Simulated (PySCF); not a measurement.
System: C₂H₆ClFSi.

Input

```
{"job": {"kind": "nmr", "xc": "PBE0", "basis": "pcSseg-1"}, "charge": 0, "multiplicity": 1}
C     -1.471856    -0.447963     0.335455
Si    -0.205051     0.608939    -0.587121
C      1.540560     0.110323     0.088196
F      1.618883     0.328931     1.435065
Cl     1.825494    -1.626994    -0.207341
H     -2.486672    -0.174757     0.061980
H     -1.339354    -1.504279     0.114122
H     -1.371893    -0.322854     1.411285
H     -0.339772     2.038474    -0.293657
H     -0.149459     0.350413    -2.025744
H      2.384545     0.642439    -0.358202
```

Launched as:

```sh
OMP_NUM_THREADS=1 python probes_run.py task.json out
```

Geometry: GFN2-xTB.

Level of theory: PySCF, PBE0/pcSseg-1, SCF density, gas phase, non-relativistic.

**What will maps of the electron density and electron localisation function show?**

C–Si (1.89 Å): the density is about 0.93 e/Å³ at the midpoint; the ELF peaks at about 0.95 between the atoms: a shared electron pair.
C–H (1.09 Å): ρ at the midpoint is about 1.9 e/Å³; the ELF climbs to about 1 towards the hydrogen, as it does in any bond to H; a covalent bond by its length.
C–Si (1.94 Å): ρ is about 0.91 e/Å³ halfway; the ELF peaks at about 1 between the atoms; a covalent bond.

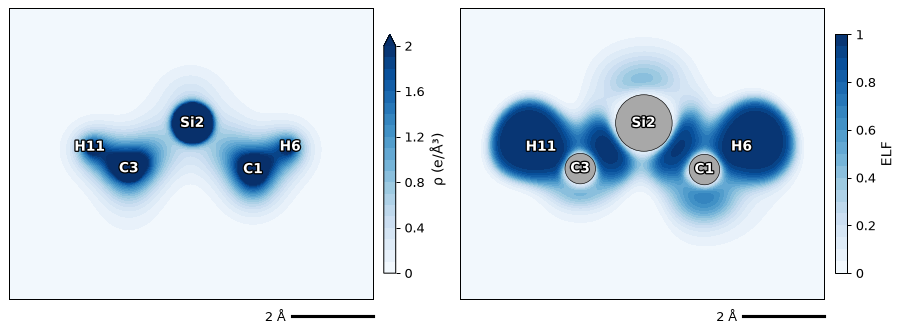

Computed electron density and electron localisation function on the plane of atoms Si2, C3 and H11, in this order. Grey discs cover the atomic cores in the ELF map. 

The PBE0/pcSseg-1 NMR shielding run behind this (11 atoms in its input) needed 16 s on one thread of Arm Neoverse V1, with a peak memory of 0.61 GiB. The host was shared with other jobs.
